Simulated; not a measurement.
# Au(100) / 1 layer LiH / Au(100): current against voltage

Aim: the current through Au(100) / 1 layer LiH / Au(100) against voltage, with the density solved under bias.

Method: plane-wave DFT, PBE+D3(BJ), PAW files; relaxation of a short slab with its lowest layers held; PAW set soft_1, in the first sound run; inputs show where later runs differ.

### 1. Starting point

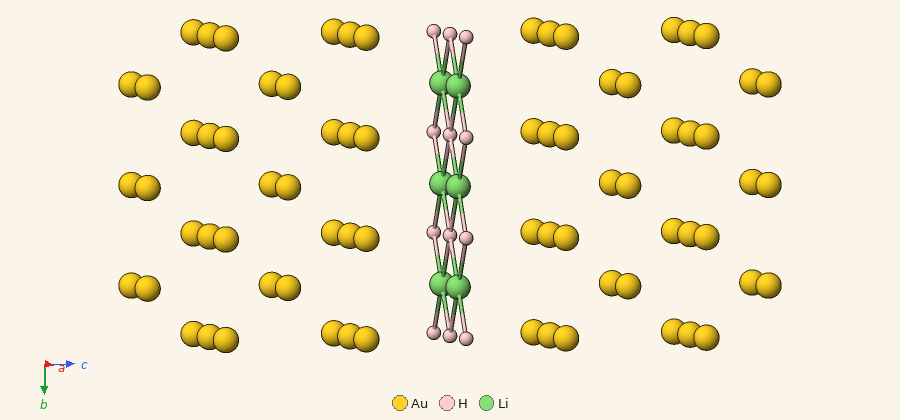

Start, viewed from the side, with the c axis across the page; gold yellow, hydrogen pink, lithium green. 2×3×1 cells are drawn. Some periodic images of atoms are drawn too.

The cell holds 10 atoms: 8 Au, 1 H and 1 Li. Cell: a = 2.884 Å, b = 2.884 Å, c = 33.035 Å, α = 90.0°, β = 90.0°, γ = 90.0°. It derives from LiH and Au. Vacuum lies along c.

### 2. Relaxing the junction's middle

The distances at the junction aren't known in advance. A short slab of four layers a side finds them cheaply; its lowest layers are held. D3(BJ) dispersion is added in case the barrier binds weakly; it also acts between the metal's atoms, where it tends to overbind.

File input.yaml:

```yaml
crystal:
  lattice:
    - [2.8837582304, 0.0, 0.0]
    - [0.0, 2.8837582304, 0.0]
    - [0.0, 0.0, 33.03475]
  atoms:
    - { symbol: Au, position: [0.5, 0.5, 0.1816269232] }
    - { symbol: Au, position: [0.0, 0.0, 0.2433535898] }
    - { symbol: Au, position: [0.5, 0.5, 0.3050802564] }
    - { symbol: Au, position: [0.0, 0.0, 0.366806923] }
    - { symbol: H, position: [0.0, 0.0, 0.4545932692] }
    - { symbol: Li, position: [0.5, 0.5, 0.4545932692] }
    - { symbol: Au, position: [0.0, 0.0, 0.5423796154] }
    - { symbol: Au, position: [0.5, 0.5, 0.604106282] }
    - { symbol: Au, position: [0.0, 0.0, 0.6658329486] }
    - { symbol: Au, position: [0.5, 0.5, 0.7275596153] }
kpoints:
  mp_grid: { grid: [9, 9, 1] }
hamiltonian:
  xc: pbe
  dispersion: d3bj
  pseudopotentials: { kind: paw, paw: { folder: soft_1 } }
scf:
  occupations: { method: fermi_dirac, width: 0.1 }
relax:
  f_tol: 0.03
  max_steps: 80
  constraints: [{ sites: [0, 1] }]
output:
  write_potential: true
  write_density: true
  volumetric_format: npy
```

On the command line:

```bash
$ dft run input.yaml --threads 4 --pin off --max-ram 15360MiB --backend cpu --events-out ev --progress --plain --runs-dir out
```

Numbers of over 12 decimals in the logs are rounded to 6 here.

The program printed:

```text
Warning: crystal.symmetry: narrowed to the stabiliser of the relax constraints — unitary ops 16 → 8; lowered at sites 0, 1, 8, 9 (the operations that carried what is held of a site onto what its image site leaves free; the constrained walk keeps no symmetry that its constraints do not admit)
Engine: dft, aarch64-unknown-linux-gnu
Pseudopotentials: kind: paw
Pseudopotential: Au, paw, valence charge 19, recommended cutoff 420 eV (normal), soft_1/Au.paw
Pseudopotential: H, paw, valence charge 1, recommended cutoff 420 eV (normal), soft_1/H.paw
Pseudopotential: Li, paw, valence charge 3, recommended cutoff 420 eV (normal), soft_1/Li.paw
Functional definition: PBE
  parameter kappa = 0.804
  parameter beta = 0.066725
  exchange = pbe_x(kappa = kappa, mu = beta*pi^2/3)
  correlation = pbe_c(beta = beta)
Crystal: 10 atoms, lattice volume = 274.719 Å³
Basis set: ecut = 420 eV, 5339 PW (Γ), exchange–correlation on 40×40×450 points (8 copies of the dense FFT grid, shifted against one another)
Bands: 94, of which v1, the nominal top of the filled ones, is band 78 counted from 1 (77 counted from 0)
Symmetry: 8 space group operations
k-points: 15 of 81
Non-local potential: Au, projectors of the file, l = 0: 3, l = 1: 2, l = 2: 2, l = 3: 1
Non-local potential: H, projectors of the file, l = 0: 2, l = 1: 1
Non-local potential: Li, projectors of the file, l = 0: 3, l = 1: 2, l = 2: 1
PAW form: soft (Blöchl's): semilocal exchange-correlation on the pseudo side does not see the compensation charge
PAW one-centre angular grid: Au, 590 points (default); XC on 64 Gauss nodes
PAW one-centre angular grid: H, 110 points (default); XC on 64 Gauss nodes
PAW one-centre angular grid: Li, 110 points (default); XC on 96 Gauss nodes
Initial density: superposition of atomic densities (neutral atoms: chi_scale 0, normalization atom)
Initial wavefunctions: pseudopotential atomic-orbital guess
Functional: x = pbe(κ = 0.804, μ = 0.219515), c = pbe(β = 0.066725)
SCF iter   1: F=—  HF=-105437.345788 eV  |F-HF|=—  |Δ(HF+E_count)|=         —  Δρ=5.48e-2  dr2=2.04e1  ethr=3.10e-3  ⟨swp⟩=6.7  Hψ=5663  notcnv=0  defer=24
preconditioner: auto → LDOS  [metal: Δε(μ)=0.098 eV  Ē_g=8.146 eV  σ=0.100 eV  W_gap=0.24  n_scr=78 (ndim 8)  ℏωp=21.3 eV  f_vac=0.363  D(μ)=3.42/eV (n_scr^D=14)  β→1.0]
SCF iter   2: F=—  HF=-105435.723375 eV  |F-HF|=—  |Δ(HF+E_count)|=    1.62e0  Δρ=4.85e-2  dr2=6.35e0  ethr=3.10e-3  ⟨swp⟩=3.3  Hψ=3135  notcnv=0  defer=75
SCF iter   3: F=—  HF=-105433.945641 eV  |F-HF|=—  |Δ(HF+E_count)|=    1.78e0  Δρ=1.29e-2  dr2=7.20e-1  ethr=3.10e-3  ⟨swp⟩=2.5  Hψ=2719  notcnv=0  defer=91
SCF iter   4: F=—  HF=-105433.767445 eV  |F-HF|=—  |Δ(HF+E_count)|=   1.78e-1  Δρ=2.66e-3  dr2=2.93e-2  ethr=4.62e-4  ⟨swp⟩=2.4  Hψ=2247  notcnv=0  defer=88
SCF iter   5: F=—  HF=-105433.760979 eV  |F-HF|=—  |Δ(HF+E_count)|=   6.47e-3  Δρ=7.06e-4  dr2=1.72e-3  ethr=1.88e-5  ⟨swp⟩=2.7  Hψ=2734  notcnv=0  defer=88
SCF iter   6: F=—  HF=-105433.760597 eV  |F-HF|=—  |Δ(HF+E_count)|=   3.82e-4  Δρ=2.84e-4  dr2=2.47e-4  ethr=1.10e-6  ⟨swp⟩=2.5  Hψ=2508  notcnv=0  defer=88
SCF iter   7: F=-105433.760657 eV  HF=-105433.760650 eV  |F-HF|=7.13e-6  |Δ(HF+E_count)|=   5.32e-5  Δρ=8.29e-5  dr2=1.43e-5  ethr=1.44e-8  ⟨swp⟩=10.9  Hψ=12462  notcnv=0
SCF 1 converged in 7 iterations: F = -105433.760657 eV  dr2 = 1.43e-5
  greatest PAW one-centre occupation: 1.000 electrons in one spin orbital (limit 2), on the Au atom at site 6 (counted from 0), in its partial waves of l = 0
relax step   1: F+E_penalty+E_count = -105433.76065702 eV  Δ(F+E_penalty+E_count) = +0.000e0 eV  max|allowed force component| = 6.611e-1 eV/Å  Δτ_max = 0.0000 Å  (7 SCF iters, dr2 threshold 2.25e-5 eV, accepted)
Initial density: handed on by an earlier stage of this run
Initial wavefunctions: those handed on with the density
iter 1 solved again at ethr=1.26e-4 eV; its pass at ethr=3.10e-3 eV (dr2=1.97e-1 eV) is discarded
SCF iter   1: F=—  HF=-105433.999980 eV  |F-HF|=—  |Δ(HF+E_count)|=         —  Δρ=6.04e-3  dr2=1.87e-1  ethr=1.26e-4  ⟨swp⟩=1.6  Hψ=5293  notcnv=0  defer=88
preconditioner: auto → LDOS  [metal: Δε(μ)=0.149 eV  Ē_g=8.882 eV  σ=0.100 eV  W_gap=0.36  n_scr=78 (ndim 8)  ℏωp=21.3 eV  f_vac=0.361  D(μ)=1.95/eV (n_scr^D=10)  β→1.0]
SCF iter   2: F=—  HF=-105434.003259 eV  |F-HF|=—  |Δ(HF+E_count)|=   3.28e-3  Δρ=4.34e-3  dr2=1.80e-1  ethr=1.20e-4  ⟨swp⟩=2.1  Hψ=2328  notcnv=0  defer=88
SCF iter   3: F=—  HF=-105433.970443 eV  |F-HF|=—  |Δ(HF+E_count)|=   3.28e-2  Δρ=9.66e-4  dr2=4.59e-3  ethr=1.15e-4  ⟨swp⟩=2.0  Hψ=2298  notcnv=0  defer=91
SCF iter   4: F=—  HF=-105433.969111 eV  |F-HF|=—  |Δ(HF+E_count)|=   1.33e-3  Δρ=3.17e-4  dr2=4.31e-4  ethr=2.94e-6  ⟨swp⟩=2.9  Hψ=2523  notcnv=0  defer=95
SCF iter   5: F=-105433.969018 eV  HF=-105433.969028 eV  |F-HF|=1.04e-5  |Δ(HF+E_count)|=   8.24e-5  Δρ=7.39e-5  dr2=1.89e-5  ethr=1.75e-8  ⟨swp⟩=11.1  Hψ=12659  notcnv=0
SCF 2 converged in 5 iterations: F = -105433.969018 eV  dr2 = 1.89e-5
relax step   2: F+E_penalty+E_count = -105433.96901814 eV  Δ(F+E_penalty+E_count) = -2.084e-1 eV  max|allowed force component| = 3.253e-1 eV/Å  Δτ_max = 0.1948 Å  (5 SCF iters, dr2 threshold 2.73e-5 eV, accepted)
SCF iter   1: F=—  HF=-105434.173579 eV  |F-HF|=—  |Δ(HF+E_count)|=         —  Δρ=6.71e-3  dr2=2.51e-1  ethr=1.45e-3  ⟨swp⟩=5.2  Hψ=3962  notcnv=0  defer=84
preconditioner: auto → LDOS  [metal: Δε(μ)=0.066 eV  Ē_g=8.815 eV  σ=0.100 eV  W_gap=0.16  n_scr=78 (ndim 8)  ℏωp=21.3 eV  f_vac=0.363  D(μ)=1.70/eV (n_scr^D=10)  β→1.0]
SCF iter   2: F=—  HF=-105434.171994 eV  |F-HF|=—  |Δ(HF+E_count)|=   1.58e-3  Δρ=4.65e-3  dr2=2.65e-1  ethr=1.61e-4  ⟨swp⟩=2.3  Hψ=2760  notcnv=0  defer=93
SCF iter   3: F=—  HF=-105434.136913 eV  |F-HF|=—  |Δ(HF+E_count)|=   3.51e-2  Δρ=9.50e-4  dr2=4.13e-3  ethr=1.61e-4  ⟨swp⟩=2.0  Hψ=2090  notcnv=0  defer=93
SCF iter   4: F=—  HF=-105434.135888 eV  |F-HF|=—  |Δ(HF+E_count)|=   1.03e-3  Δρ=4.71e-4  dr2=1.15e-3  ethr=2.65e-6  ⟨swp⟩=3.0  Hψ=2761  notcnv=0  defer=93
SCF iter   5: F=—  HF=-105434.135654 eV  |F-HF|=—  |Δ(HF+E_count)|=   2.34e-4  Δρ=1.35e-4  dr2=9.29e-5  ethr=7.34e-7  ⟨swp⟩=2.0  Hψ=1869  notcnv=0  defer=93
SCF iter   6: F=-105434.135640 eV  HF=-105434.135642 eV  |F-HF|=1.91e-6  |Δ(HF+E_count)|=   1.24e-5  Δρ=2.78e-5  dr2=3.43e-6  ethr=4.24e-9  ⟨swp⟩=10.6  Hψ=12212  notcnv=0
SCF 3 converged in 6 iterations: F = -105434.135640 eV  dr2 = 3.43e-6
relax step   3: F+E_penalty+E_count = -105434.13563980 eV  Δ(F+E_penalty+E_count) = -1.666e-1 eV  max|allowed force component| = 3.132e-1 eV/Å  Δτ_max = 0.1948 Å  (6 SCF iters, dr2 threshold 6.61e-6 eV, accepted)
[... from here on, the SCF cycles and remarks between the steps are left out ...]
relax step   4: F+E_penalty+E_count = -105434.30640837 eV  Δ(F+E_penalty+E_count) = -1.708e-1 eV  max|allowed force component| = 3.411e-1 eV/Å  Δτ_max = 0.1948 Å  (6 SCF iters, dr2 threshold 2.38e-5 eV, accepted)
relax step   5: F+E_penalty+E_count = -105434.49145378 eV  Δ(F+E_penalty+E_count) = -1.850e-1 eV  max|allowed force component| = 3.084e-1 eV/Å  Δτ_max = 0.1950 Å  (6 SCF iters, dr2 threshold 1.00e-4 eV, accepted)
relax step   6: F+E_penalty+E_count = -105434.65207494 eV  Δ(F+E_penalty+E_count) = -1.606e-1 eV  max|allowed force component| = 2.789e-1 eV/Å  Δτ_max = 0.2000 Å  (6 SCF iters, dr2 threshold 7.78e-5 eV, accepted)
relax step   7: F+E_penalty+E_count = -105434.77497533 eV  Δ(F+E_penalty+E_count) = -1.229e-1 eV  max|allowed force component| = 2.422e-1 eV/Å  Δτ_max = 0.1946 Å  (6 SCF iters, dr2 threshold 6.36e-5 eV, accepted)
relax step   8: F+E_penalty+E_count = -105434.88497974 eV  Δ(F+E_penalty+E_count) = -1.100e-1 eV  max|allowed force component| = 1.784e-1 eV/Å  Δτ_max = 0.1986 Å  (6 SCF iters, dr2 threshold 4.42e-5 eV, accepted)
relax step   9: F+E_penalty+E_count = -105434.99421866 eV  Δ(F+E_penalty+E_count) = -1.092e-1 eV  max|allowed force component| = 1.305e-1 eV/Å  Δτ_max = 0.1949 Å  (6 SCF iters, dr2 threshold 1.73e-5 eV, accepted)
relax step  10: F+E_penalty+E_count = -105435.08829771 eV  Δ(F+E_penalty+E_count) = -9.408e-2 eV  max|allowed force component| = 1.243e-1 eV/Å  Δτ_max = 0.1908 Å  (6 SCF iters, dr2 threshold 9.13e-6 eV, accepted)
relax step  11: F+E_penalty+E_count = -105435.16538774 eV  Δ(F+E_penalty+E_count) = -7.709e-2 eV  max|allowed force component| = 1.659e-1 eV/Å  Δτ_max = 0.1970 Å  (6 SCF iters, dr2 threshold 8.28e-6 eV, accepted)
relax step  12: F+E_penalty+E_count = -105435.20941231 eV  Δ(F+E_penalty+E_count) = -4.402e-2 eV  max|allowed force component| = 1.666e-1 eV/Å  Δτ_max = 0.1949 Å  (6 SCF iters, dr2 threshold 2.50e-5 eV, accepted)
relax step  13: F+E_penalty+E_count = -105435.22760832 eV  Δ(F+E_penalty+E_count) = -1.820e-2 eV  max|allowed force component| = 1.326e-2 eV/Å  Δτ_max = 0.1492 Å  (6 SCF iters, dr2 threshold 2.78e-5 eV, accepted)
relax step  14: F+E_penalty+E_count = -105435.22761119 eV  Δ(F+E_penalty+E_count) = -2.871e-6 eV  max|allowed force component| = 1.357e-2 eV/Å  Δτ_max = 0.0000 Å  (4 SCF iters, accepted)
SCF iter   1: F=—  HF=-105435.235176 eV  |F-HF|=—  |Δ(HF+E_count)|=         —  Δρ=2.46e-3  dr2=2.32e-2  ethr=1.47e-4  ⟨swp⟩=4.4  Hψ=3308  notcnv=0  defer=91
preconditioner: auto → LDOS  [metal: Δε(μ)=0.130 eV  Ē_g=9.338 eV  σ=0.100 eV  W_gap=0.31  n_scr=78 (ndim 8)  ℏωp=21.3 eV  f_vac=0.416  D(μ)=1.95/eV (n_scr^D=10)  β→1.0]
SCF iter   2: F=—  HF=-105435.233778 eV  |F-HF|=—  |Δ(HF+E_count)|=   1.40e-3  Δρ=1.75e-3  dr2=2.00e-2  ethr=1.49e-5  ⟨swp⟩=2.7  Hψ=2913  notcnv=0  defer=91
SCF iter   3: F=—  HF=-105435.229050 eV  |F-HF|=—  |Δ(HF+E_count)|=   4.73e-3  Δρ=3.51e-4  dr2=6.26e-4  ethr=1.28e-5  ⟨swp⟩=2.3  Hψ=2074  notcnv=0  defer=91
SCF iter   4: F=—  HF=-105435.228922 eV  |F-HF|=—  |Δ(HF+E_count)|=   1.29e-4  Δρ=1.07e-4  dr2=6.29e-5  ethr=4.01e-7  ⟨swp⟩=2.9  Hψ=2526  notcnv=0  defer=91
SCF iter   5: F=—  HF=-105435.228574 eV  |F-HF|=—  |Δ(HF+E_count)|=   3.48e-4  Δρ=2.87e-5  dr2=2.99e-6  ethr=4.03e-8  ⟨swp⟩=2.2  Hψ=2085  notcnv=0  defer=91
SCF iter   6: F=—  HF=-105435.228574 eV  |F-HF|=—  |Δ(HF+E_count)|=   5.47e-8  Δρ=9.33e-6  dr2=3.27e-7  ethr=1.92e-9  ⟨swp⟩=2.7  Hψ=2220  notcnv=0  defer=91
SCF iter   7: F=-105435.228574 eV  HF=-105435.228574 eV  |F-HF|=2.04e-8  |Δ(HF+E_count)|=   1.08e-8  Δρ=2.80e-6  dr2=2.06e-8  ethr=6.41e-11  ⟨swp⟩=10.7  Hψ=10151  notcnv=0
SCF 15 converged in 7 iterations: F = -105435.228574 eV  dr2 = 2.06e-8
relax step  15: F+E_penalty+E_count = -105435.22857407 eV  Δ(F+E_penalty+E_count) = -9.629e-4 eV  max|allowed force component| = 1.369e-2 eV/Å  Δτ_max = 0.0510 Å  (7 SCF iters, accepted)
NSCF: frozen V_eff on 15 k-points
the band table was solved once a step of the walk had ended and its energy, with any forces and stress, was formed, with the checks that follow a solve (7533 applications of the Hamiltonian). They found nothing against the state; the energy, forces and stress were not computed again (output.eigenvalues in the input reference)
WARN: The input density's exchange-correlation potential varies sharply where the density is thin. Do not read a vacuum level from v_tot or v_xc, or from such a field of the output density. On a cell that repeats whose density bears no net charge and no dipole along the vacuum's axis use v_es (v_loc + v_h of the components); under efield.dipole_correction with no amplitude use v_es + v_field, which holds any external [...]
SCF converged after 7 iterations
Free energy (F): -105435.228574 eV
Harris-Foulkes:  -105435.228574 eV  (|F-HF|=2.04e-8)
Internal energy: -105435.163038 eV  (E = F + TS)
E sigma→0 (E₀):  -105435.195806 eV
Entropy (-TS):   -0.065537 eV (-6.554 meV/atom)
Fermi energy:    8.022689 eV
--- Per-component energies (eV) ---
  E_band       = -3615.699640
  E_kinetic    = 4654.389413
  E_local      = -285081.170611  (includes V_loc(G=0)·N_el)
  E_nonlocal   = 764.211872
  E_hartree    = 140674.924479
  E_xc         = -1740.038649
  E_vxc        = -2114.365014  (∫ρ·V_xc dr)
  E_paw        = -77877.776628  (= ΣΔE_a)
  E_vpaw       = -3188.630832  (= ΣTr[D̂ρ^β])
  E_aug_tail   = 0.012613  (compensation charges beyond the density's cutoff)
  E_ewald      = 113175.146786
  E_disp       = -4.862314  (pairwise vdW)
  E_smearing   = -0.065537  (= −TS)
  E_closure    = -0.000000  (closes the sum)
  Σ components = -105435.228574   (vs F -105435.228574, Δ=0.00e0)
--- Forces (eV/Å), atoms counted from 1 ---
  atom   1  Au     0.00000000     0.00000000    -0.13980984
  atom   2  Au    -0.00000000     0.00000000     0.12954853
  atom   3  Au     0.00000000     0.00000000     0.01368598
  atom   4  Au     0.00000000     0.00000000    -0.00482743
  atom   5  H     -0.00000000     0.00000000     0.00079611
  atom   6  Li    -0.00000000     0.00000000    -0.00179368
  atom   7  Au     0.00000000     0.00000000    -0.00638412
  atom   8  Au    -0.00000000     0.00000000     0.00864302
  atom   9  Au     0.00000000     0.00000000     0.00204560
  atom  10  Au    -0.00000000     0.00000000    -0.00182187
  max |Σ_I F_I| component: 8.23e-5 eV/Å
--- Band table (eV; the first three rows and the last of 15) ---
  k-point 0: bands = [... 74 lower, 6.2122, 6.2122, 6.2222, 6.2222, 6.2267, 6.2432, 7.3654, 8.6669, ... 12 higher]
  k-point 1: bands = [... 74 lower, 6.0300, 6.0898, 6.1001, 6.2797, 6.2845, 6.6919, 7.8787, 9.3112, ... 12 higher]
  k-point 2: bands = [... 74 lower, 5.9797, 5.9872, 6.2543, 6.2577, 6.4161, 7.6099, 8.8885, 10.4966, ... 12 higher]
  k-point 14: bands = [... 74 lower, 8.9659, 9.1049, 9.6969, 10.6245, 10.6879, 10.8860, 11.7629, 12.2759, ... 12 higher]
--- Relaxed structure (15 steps of the walk, 15 accepted, 0 SCFs on fresh bases) ---
  F+E_penalty+E_count = -105435.22857407 eV   max|allowed force component| = 1.369e-2 eV/Å
  atoms:
    - { symbol: Au, position: [0.500000, 0.500000, 0.181627] }
    - { symbol: Au, position: [0.0, 0.0, 0.24335358981] }
    - { symbol: Au, position: [0.500000, 0.500000, 0.306296] }
    - { symbol: Au, position: [0, 0.0, 0.370031] }
    - { symbol: H, position: [0, 0.0, 0.426366] }
    - { symbol: Li, position: [0.500000, 0.500000, 0.426391] }
    - { symbol: Au, position: [0, 0.0, 0.482722] }
    - { symbol: Au, position: [0.500000, 0.500000, 0.546369] }
    - { symbol: Au, position: [0, 0.0, 0.609353] }
    - { symbol: Au, position: [0.500000, 0.500000, 0.672071] }
```

Run time: 2.4 min. Hardware: 4 threads of Arm Neoverse V1, shared host; peak memory 0.99 GiB.

Relaxation path:

| step | energy less that of the first step (eV) | largest force component (eV/Å) |
| --- | --- | --- |
| 1 | 0.0000 | 0.6611 |
| 2 | -0.2084 | 0.3253 |
| 3 | -0.3750 | 0.3132 |
| 4 | -0.5458 | 0.3411 |
| 5 | -0.7308 | 0.3084 |
| 6 | -0.8914 | 0.2789 |
| 7 | -1.0143 | 0.2422 |
| 8 | -1.1243 | 0.1784 |
| 9 | -1.2336 | 0.1305 |
| 10 | -1.3276 | 0.1243 |
| 11 | -1.4047 | 0.1659 |
| 12 | -1.4488 | 0.1666 |
| 13 | -1.4670 | 0.0133 |
| 14 | -1.4670 | 0.0136 |
| 15 | -1.4679 | 0.0137 |

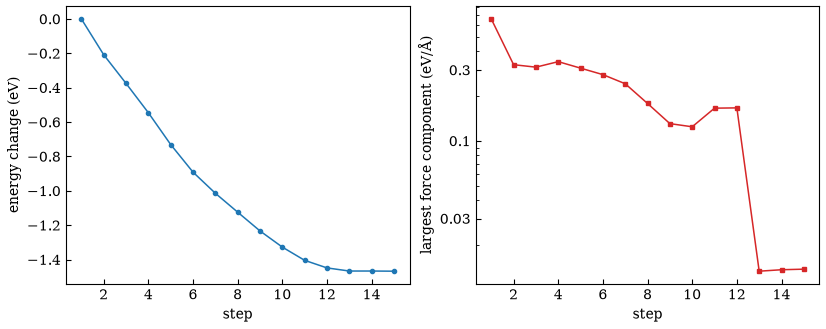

Energy and largest force along the relaxation.

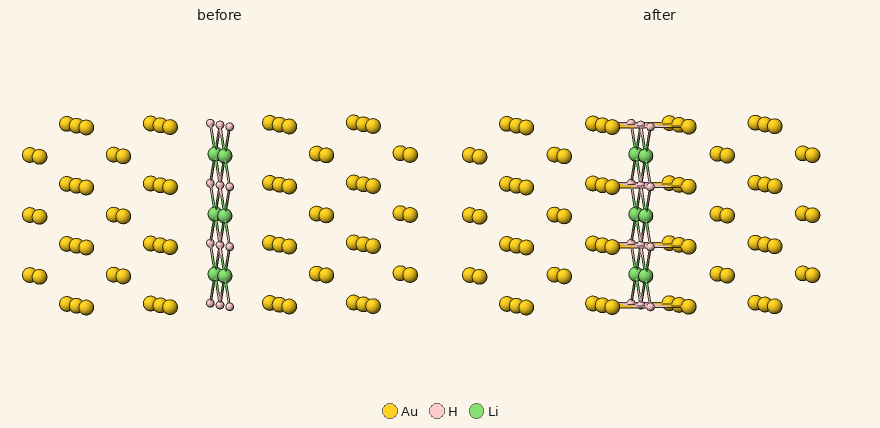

The structure before and after the relaxation, drawn at the same scale.

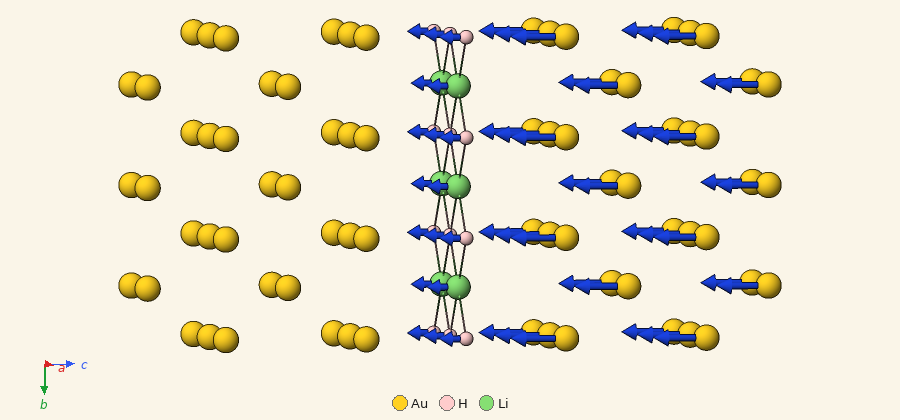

Displacements in the relaxation, scaled; the longest in the cell stands for 1.97 Å. 2×3×1 cells are drawn. Some periodic images of atoms are drawn too.

The atoms that moved most (Å):

| atom | dx | dy | dz | length |
| --- | --- | --- | --- | --- |
| Au7 | 0.000 | 0.000 | -1.971 | 1.971 |
| Au8 | 0.000 | 0.000 | -1.907 | 1.907 |
| Au9 | 0.000 | 0.000 | -1.866 | 1.866 |
| Au10 | 0.000 | 0.000 | -1.833 | 1.833 |
| H5 | 0.000 | 0.000 | -0.932 | 0.932 |
| Li6 | 0.000 | 0.000 | -0.932 | 0.932 |
| Au4 | 0.000 | 0.000 | 0.106 | 0.106 |
| Au3 | 0.000 | 0.000 | 0.040 | 0.040 |

Final coordinates:

```cif
data_structure
_symmetry_space_group_name_H-M 'P 1'
_symmetry_Int_Tables_number 1
_cell_length_a 2.8838
_cell_length_b 2.8838
_cell_length_c 33.0348
_cell_angle_alpha 90.000
_cell_angle_beta 90.000
_cell_angle_gamma 90.000
_cell_volume 274.72
loop_
_atom_site_label
_atom_site_type_symbol
_atom_site_fract_x
_atom_site_fract_y
_atom_site_fract_z
_atom_site_occupancy
Au1 Au 0.50000 0.50000 0.18163 1
Au2 Au 0.00000 0.00000 0.24335 1
Au3 Au 0.50000 0.50000 0.30630 1
Au4 Au 0.00000 0.00000 0.37003 1
H5 H 0.00000 0.00000 0.42637 1
Li6 Li 0.50000 0.50000 0.42639 1
Au7 Au 0.00000 0.00000 0.48272 1
Au8 Au 0.50000 0.50000 0.54637 1
Au9 Au 0.00000 0.00000 0.60935 1
Au10 Au 0.50000 0.50000 0.67207 1
```

Numbers from this step:

```
free energy             : -105435.2286 eV
energy at zero smearing : -105435.1958 eV
Fermi energy            : 8.023 eV
```

One spacing between layers goes from 2.90 Å at the start to 1.86 Å. The largest force component on a free atom ends at 0.014 eV/Å, under the tolerance of 0.03, after 15 steps.

[end of part 1 of 2]

[Logs are printed without paths, hosts, clocks, repeated set-up lines and the standing remarks that a program may print on its own settings, such as how far it seeks lower states.]

[Hosts, paths, dates, database ids (printed as entryN), source tags and the programs' standing remarks are cut or masked in the printed files.]
